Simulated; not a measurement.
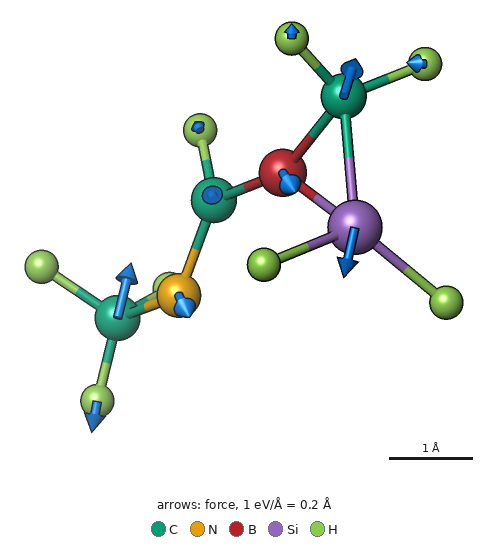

Starting geometry of C3H8BNSi with the computed forces as blue arrows. A ball-and-stick model, seen from a free direction.

The run was meant to prepare an end point of a later path (torsion) calculation, from a guessed geometry; whether the relaxed structure still is that end point isn't judged here.

The calculation used an electronic-structure code, RKS revPBE-D4/6-31G*. Set-up: no spin polarisation; force threshold 0.015 eV/Å; at most 40 steps.

Is this structure relaxed? If not, where do the atoms go?

Answer. It isn't relaxed: the largest force vector, on a C atom, is 3.76 eV/Å. The final displacements have little in common with the starting forces (cosine between the two patterns 0.14). The largest moves after the best rigid fit, 1.01 Å, are those of H atoms. By element the largest moves are H 1.01 Å, Si 0.58 Å, B 0.45 Å, N 0.28 Å, C 0.27 Å. Some distances before and after: C–Si 1.776 → 2.140 Å, B–Si 2.109 → 1.926 Å, B–C 1.573 → 1.499 Å, C–H 1.047 → 1.106 Å. Bond angles that change, for instance: Si–C–H 113.8° → 88.8°, C–B–C 156.3° → 132.9°, Si–C–H 114.6° → 136.0°. Among other motions, torsion angles change about C–N by about 60°. Over 28 accepted moves (30 points after the start) the energy falls by 136.8 kJ/mol. The largest force component goes from 3.4 to 0.013 eV/Å. The line search rejected the trial steps at points 18, 23 of the run, counted from 0.

Cost: the revPBE-D4/6-31G* relaxation behind this (14 atoms in its input) needed 86 s (wall time) on 2 threads of Arm Neoverse V1, with a peak memory of 0.14 GiB. Command: `dft run input.yaml --threads 2 --pin off --max-ram 3072MiB --backend cpu --events-out ev --progress --plain --runs-dir out`. The host was shared, so the time is rough. The program was a development build.
